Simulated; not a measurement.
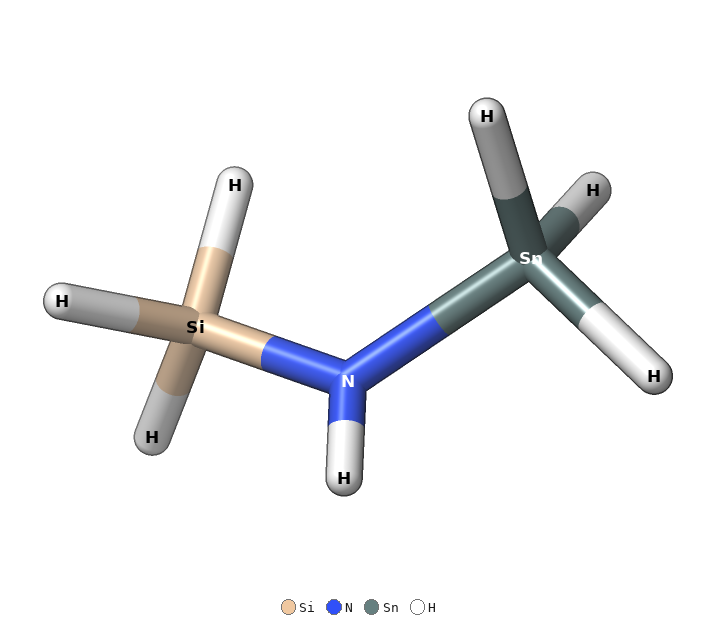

Starting geometry of the run.

Input file:

```yaml
crystal:
  periodic: [false, false, false]
  atoms:
    - {symbol: Si, position_ang: [-1.208471, 0.774653, -0.792531]}
    - {symbol: N, position_ang: [-0.422280, -0.580557, -0.100525]}
    - {symbol: Sn, position_ang: [1.386856, -0.599805, 0.810020]}
    - {symbol: H, position_ang: [-1.700813, 0.504088, -2.173370]}
    - {symbol: H, position_ang: [-0.199831, 1.869009, -0.842913]}
    - {symbol: H, position_ang: [-2.380254, 1.261492, -0.006824]}
    - {symbol: H, position_ang: [-0.943238, -1.440005, -0.012365]}
    - {symbol: H, position_ang: [1.740341, -2.242947, 1.098003]}
    - {symbol: H, position_ang: [1.307573, 0.275813, 2.276008]}
    - {symbol: H, position_ang: [2.503417, 0.127059, -0.252703]}
basis:
  gaussian: {orbitals: def2-SVP}
hamiltonian: {xc: {name: BLYP}, dispersion: d3bjatm}
md: {timestep: 0.5 fs, n_steps: 20, ensemble: nvt_langevin, temperature: 1000, initial_velocities: maxwell_boltzmann, friction: 0.01, seed: 577}
```

It was started with:

```sh
dft run in.yaml --threads 2 --pin off --events-out ev --progress --plain --max-ram 4352MiB
```

Result (its end):

```
mean field -15305.96286706 eV, -562.4837606100 hartree, gradient 1.7e-5 eV, S^2 0.000000; 1 other end points of the search recorded, 0 dependent functions left out
the calculation of the forces begins
reference -15305.96327120 eV, -562.4837754621 hartree; 25, 25 occupied and 68, 68 virtual orbitals, 1065 factors
md step    20: t =    10.00 fs  T =   759.3 K  F+E_penalty+E_count = -15306.41778452 eV  E_kin = 0.981428 eV  (27 SCF iters)
Total energy: -15306.41818866 eV, -562.5004933705 hartree
Atom 0 at    -1.140182     0.762708    -0.762340 Å, force    -0.891240     0.846404    -0.569097 eV/Å
Atom 1 at    -0.399785    -0.674238    -0.169026 Å, force    -0.282818     0.584623    -0.376057 eV/Å
Atom 2 at     1.365205    -0.589108     0.808613 Å, force     1.617788    -0.670909     1.564963 eV/Å
Atom 3 at    -1.766211     0.501004    -2.134941 Å, force     0.110830     0.204648     0.369506 eV/Å
Atom 4 at    -0.011014     1.745093    -0.872079 Å, force    -0.121639     0.152196    -0.087639 eV/Å
Atom 5 at    -2.247887     1.336959     0.153003 Å, force     0.430485    -0.160271    -0.368204 eV/Å
Atom 6 at    -1.094547    -1.331175     0.146766 Å, force    -0.247063    -0.964320     0.425030 eV/Å
Atom 7 at     1.662239    -2.343150     0.898067 Å, force     0.192875     0.500783    -0.068449 eV/Å
Atom 8 at     1.526814    -0.009189     2.541690 Å, force    -0.420190    -0.174802    -0.758971 eV/Å
Atom 9 at     2.551984     0.427855     0.000686 Å, force    -0.389028    -0.318350    -0.131080 eV/Å
Dipole moment:    -0.051569    -0.086809     0.074689 e Å
```

Self-consistency was reached.

The run behind this (10 atoms in its input) took 36 s (wall time) on 2 threads of Arm Neoverse V1. The host was shared with other jobs. The program was a development build.
